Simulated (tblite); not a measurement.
Run report: SiNH5, frequency calculation

The run: frequency calculation of SiNH5, SMILES N[SiH3]. Method and program: GFN2-xTB harmonic vibrations, gas phase (tblite 0.8.0).

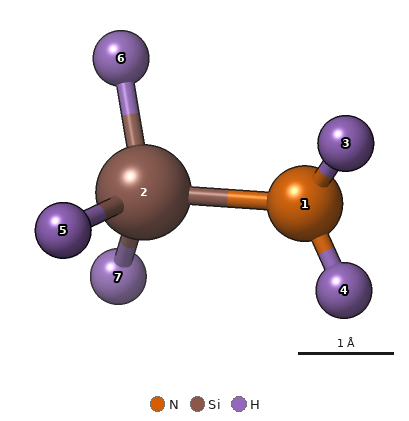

The structure as given in the input (ball-and-stick view, seen at a tilt; atoms are numbered from 1 in the order of the input). Bond lengths as drawn: H–N 1.01 Å, H–Si 1.46 to 1.47 Å and N–Si 1.72 Å.

**Summary**

- outcome: converged
- total energy: −196.2442 eV
- zero-point energy: 30.4190 kcal/mol
- hardware: 1 CPU thread, shared host
- peak memory: 0.19 GiB

**Input**
```
{"job": {"kind": "ir", "xc": "GFN2-xTB", "basis": "xTB"}, "charge": 0, "multiplicity": 1}
N      1.028525    -0.076191    -0.193708
Si    -0.677048     0.089742    -0.013602
H      1.630573     0.568516     0.292620
H      1.430213    -0.999636    -0.161413
H     -1.203035    -0.232262     1.322985
H     -0.952163     1.493005    -0.311444
H     -1.250397    -0.833365    -0.989593
```

The first line tells a small driver script what to run in tblite; the rest is the geometry in Å.

Launch command:
```bash
OMP_NUM_THREADS=1 python <driver script> task.json out
```

**What the program printed**
```
mode    cm-1     km/mol
  1     227.9     10.99
  2     525.3     94.29
  3     570.0     55.11
  4     579.5    183.22
  5     758.4    235.34
  6     809.4     22.83
  7     812.9    256.68
  8     842.7    265.82
  9     900.3    199.54
 10    1533.6     41.08
 11    2176.9    422.57
 12    2279.9    152.50
 13    2281.5    446.07
 14    3474.2      1.22
 15    3506.1      1.84
ZPE 127.273  H(298)-E 140.971  G(298)-E 62.550 kJ/mol  S 263.03 J/(mol K)
```

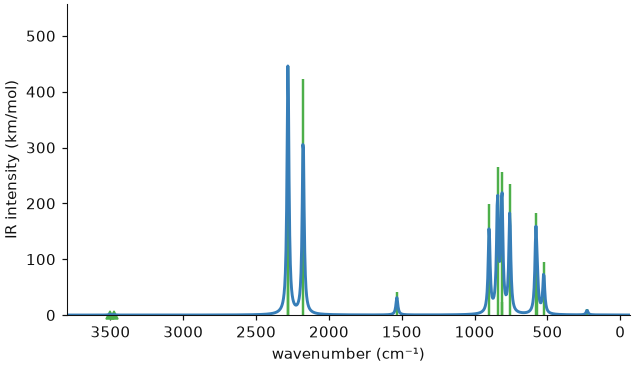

Harmonic infrared spectrum, unscaled: sticks (degenerate modes added up, dark ones marked on the axis) with a Lorentzian envelope of 16 cm⁻¹ full width, scaled to the tallest stick. 15 modes from 228 to 3506 cm⁻¹, none imaginary. The strongest line is at 2282 cm⁻¹ (446 km/mol). All modes, in cm⁻¹ (km/mol): 228 (11.0), 525 (94), 570 (55), 580 (183), 758 (235), 809 (23), 813 (257), 843 (266), 900 (200), 1534 (41), 2177 (423), 2280 (152), 2282 (446), 3474 (1.2), 3506 (1.8).

The GFN2-xTB harmonic vibrations run behind this (7 atoms in its input) took 0.08 s of wall time on one thread of Arm Neoverse V2. The machine was shared, so the time is rough.
